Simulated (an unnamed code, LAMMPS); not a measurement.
aqueous N(CH3)4+ and I-, 1.0 mol of salt per kg of water at 300 K: Lowdin charge (valence less population).

Method: Kohn-Sham DFT, PBE+D4, PAW (set soft_2), plane waves (unnamed code). Run with cutoff 420 eV, 1×1×1 k-mesh, fixed occupations, threads 8, repeats 1×1×1. One k-point samples the zone, so gaps and level spacings can miss the band edges. The program's warnings: xc potential rough in thin density. The levels lack spin–orbit coupling, which is large for the heavy elements here.

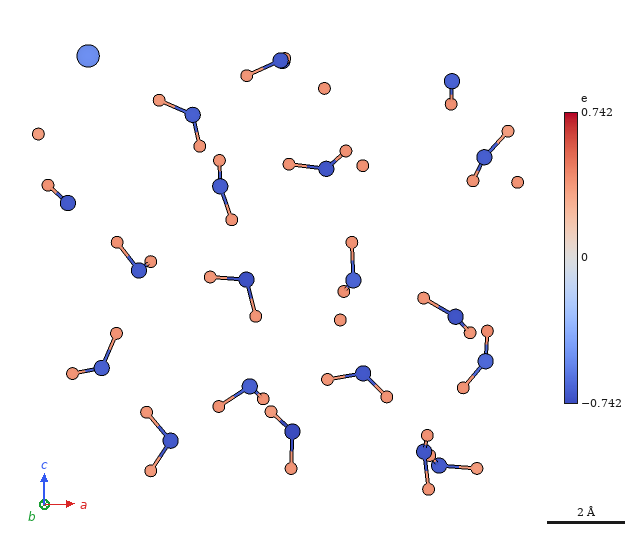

Atoms coloured by Lowdin charge (valence less population). Drawn is a slice 4 Å thick, seen along the normal of the ac plane. Bonds to atoms that aren't drawn are left out.

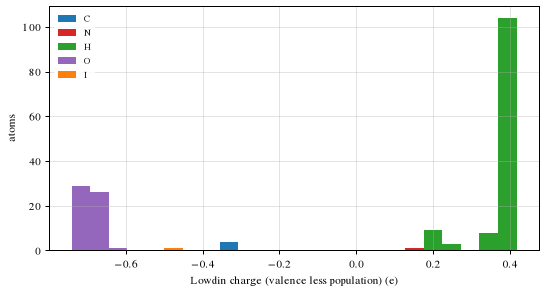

Lowdin charge (valence less population) as a stacked histogram.

Question: Read off the main features.

Of the Lowdin charge (valence less population) by atom, the largest in size is -0.742 e, on O180; means by element: C -0.344, N 0.144, H 0.372, O -0.694, I -0.499. Electrons move towards the most electronegative element, O, which turns negative.

These charges lack the spilled electrons, 0.029 e an atom on average. Lowdin charge (valence less population) by element, in e:

```csv
element,atoms,mean,spread (r.m.s.),least,largest
C,4,-0.344,0.008,-0.353,-0.331
N,1,0.144,0.000,0.144,0.144
H,124,0.372,0.051,0.210,0.418
O,56,-0.694,0.023,-0.742,-0.641
I,1,-0.499,0.000,-0.499,-0.499
```

The atoms farthest from the mean of their element:

```csv
atom,"x, y, z (Å)",Lowdin charge (valence less population) (e)
H16,"3.03, 0.22, 7.19",0.210
H10,"4.27, 2.50, 4.30",0.211
H13,"1.64, 12.27, 3.92",0.212
H6,"4.00, 11.32, 4.34",0.213
H15,"1.75, 11.88, 6.17",0.218
H9,"2.82, 2.90, 5.29",0.220
H12,"1.36, 1.68, 4.43",0.220
H7,"5.09, 0.42, 4.46",0.223
```

Measured cost of this study's runs, whether or not they are used above (H124C4INO56, 186 atoms), on shared hosts:

| program | run | level | k-mesh | cutoff | hardware | runs | wall time |
| --- | --- | --- | --- | --- | --- | --- | --- |
| unnamed code | SCF and DOS | PBE+D4 | 1×1×1 | 420 eV | 8 threads of Intel Xeon Platinum 8488C (Sapphire Rapids) | 2 | 14 s each |
| unnamed code | SCF and DOS | PBE | 1×1×1 | 420 eV | 8 threads of Intel Xeon Platinum 8488C (Sapphire Rapids) | 1 | 12 s |
| unnamed code | SCF and DOS | HSE06+D4 | 1×1×1 | 420 eV | 8 threads of Intel Xeon Platinum 8488C (Sapphire Rapids) | 1 | 2.8 min |
| unnamed code | SCF and DOS | PBE0+D4 | 1×1×1 | 420 eV | 8 threads of Intel Xeon Platinum 8488C (Sapphire Rapids) | 1 | 2.9 min |
| unnamed code | SCF and DOS (altered settings) | PBE+D4 | 1×1×1 | 250 eV | 8 threads of Intel Xeon Platinum 8488C (Sapphire Rapids) | 1 | 8.8 s |
| unnamed code | SCF and DOS | PBE+D4, medium-accuracy support functions | 1×1×1 | 464 eV | 8 threads of Intel Xeon Platinum 8488C (Sapphire Rapids) | 1 | 81 s |
| unnamed code | SCF and DOS | PBE+D4, high-accuracy support functions | 1×1×1 | 631 eV | 8 threads of Intel Xeon Platinum 8488C (Sapphire Rapids) | 1 | 5.3 min |

[Logs are printed without paths, hosts, clocks, repeated set-up lines and the standing remarks that a program may print on its own settings, such as how far it seeks lower states.]

[Hosts, paths, dates, database ids (printed as entryN), source tags and the programs' standing remarks are cut or masked in the printed files.]
